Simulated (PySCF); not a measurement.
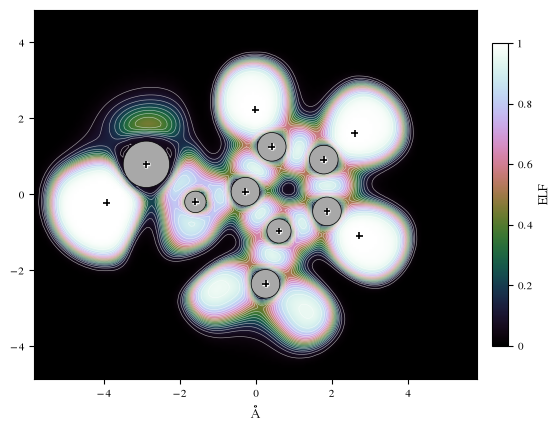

The electron localisation function on a plane through atoms (crosses mark nuclei in the plane; grey discs cover the cores).

Level of theory: PBE0/pcSseg-1, SCF density, gas phase, non-relativistic (PySCF).

Candidates:
A. C$_{7}$H$_{10}$Si (SMILES C=C(C)C1=CC=C[SiH2]1)
B. C$_{5}$H$_{9}$NOSi (SMILES Cn1cccc1O[SiH3])
C. C$_{3}$HN$_{3}$S (SMILES N#Cc1ncsn1)

### Which system is this?

Candidate B: C$_{5}$H$_{9}$NOSi on the plane of atoms C1, N2 and C3, which holds C, N, O, Si and H. C–O (1.34 Å): the ELF peaks at about 0.90 between the atoms: a polar covalent bond. C–N (1.36 Å): the ELF peaks at about 0.90 between the atoms, as expected for localised, covalent bonding.

Timing: 3 timed runs behind this (PBE0/pcSseg-1 NMR shielding; inputs of 8 to 18 atoms) took 26 to 98 s of wall time each, on one thread of Arm Neoverse N1 or Intel Xeon at 2.5 GHz. The hosts were shared with other jobs, which can slow a run.
